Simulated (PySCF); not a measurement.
# C₃H₆F₄O₂Si (SMILES CO[Si](F)(OC)C(F)(F)F): what the fields show

| atom | x (Å) | y (Å) | z (Å) |
| --- | --- | --- | --- |
| C | 2.6039 | -0.4664 | 0.6855 |
| O | 1.4843 | 0.3846 | 0.5607 |
| Si | 0.1491 | 0.3092 | -0.2919 |
| F | 0.3948 | 0.4897 | -1.8733 |
| O | -0.6854 | -1.0290 | -0.0300 |
| C | -1.9007 | -1.5297 | -0.5580 |
| C | -0.8100 | 1.9019 | 0.2407 |
| F | -2.0182 | 1.9618 | -0.3694 |
| F | -1.0797 | 1.9468 | 1.5597 |
| F | -0.1987 | 3.0609 | -0.0485 |
| H | 3.1410 | -0.5190 | -0.2614 |
| H | 3.2461 | -0.0391 | 1.4539 |
| H | 2.2870 | -1.4664 | 0.9783 |
| H | -1.8004 | -1.7066 | -1.6287 |
| H | -2.7117 | -0.8230 | -0.3849 |
| H | -2.1090 | -2.4669 | -0.0439 |

Geometry: GFN2-xTB.

Level of theory: PBE0/pcSseg-1, SCF density, gas phase, non-relativistic (PySCF 2.14.0).

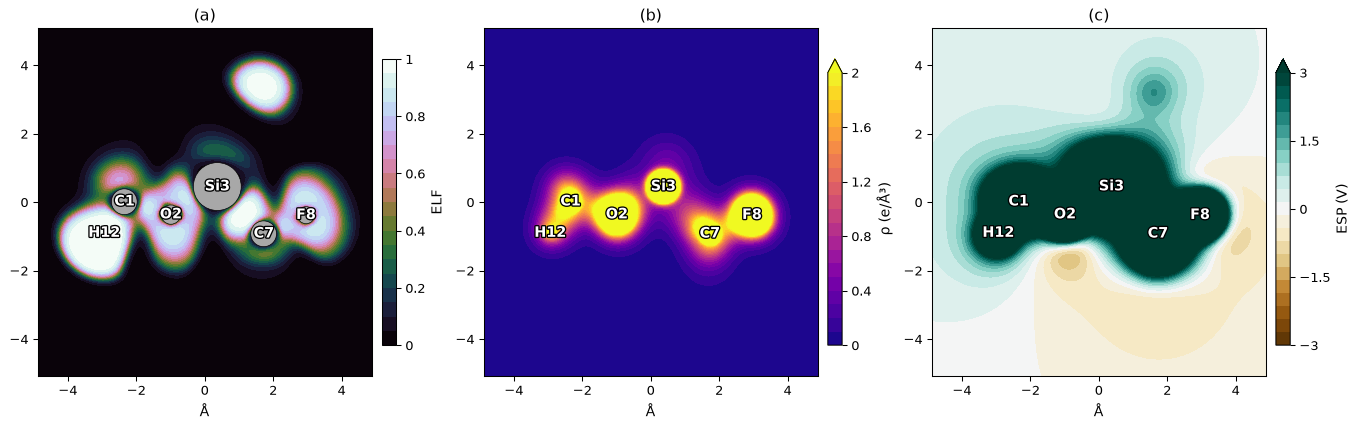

Figure 1. (a) ELF; (b) electron density; (c) molecular electrostatic potential on the plane of atoms O2, Si3 and C7. Grey discs cover the atomic cores in the ELF map.

Interpret the plot.

Answer. The plane passes through C, O, Si, F and H nuclei.
C–F (1.35 Å): ρ is about 2.3 e/Å³ halfway, with its minimum of 1.8 e/Å³ about 0.5 Å from C; the ELF peaks at about 0.85 between the atoms (a shared but strongly polarised pair).
C–O (1.41 Å): ρ at the midpoint is about 2 e/Å³, with its minimum of 1.7 e/Å³ about 0.5 Å from C; the ELF peaks at about 0.90 between the atoms; a polar covalent bond.
Si–O (1.59 Å): ρ at the midpoint is about 1.3 e/Å³; the ELF peaks at about 0.85 between the atoms: a short, strongly polar bond.
C–Si (1.93 Å): ρ is about 0.98 e/Å³ halfway; the ELF peaks at about 1 between the atoms; a shared electron pair.
C–H (1.09 Å): ρ at the midpoint is about 2.1 e/Å³; the ELF climbs to about 1 towards the hydrogen, as it does in any bond to H (an ordinary covalent bond to hydrogen).
The ELF also peaks beside O2 and F8, away from the bonds: lone-pair regions.
In this plane, outside the dense part of the molecule, the potential is most negative (−1.2 V) near O2.

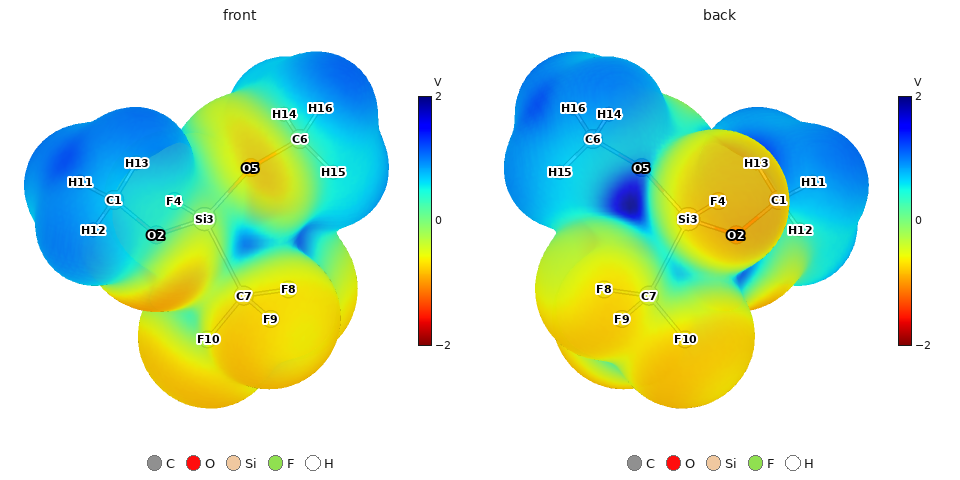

Figure 2. The molecular electrostatic potential painted on the density surface at 0.002 e/bohr³, seen from the front and from behind; the colour scale runs from red (negative) to blue (positive).

Describe the electrostatic potential map.

Answer. The most negative region (about −0.9 V) lies over O2 and F4, the most positive (about +1.8 V) over Si3.

How polar is the molecule by this calculation?

Answer. Its dipole moment is 3.76 D.

Run time: the PBE0/pcSseg-1 NMR shielding run behind this (16 atoms in its input) took 53 s of wall time on one thread of Arm Neoverse V1, with a peak memory of 0.92 GiB. The host was shared, so the time is rough.
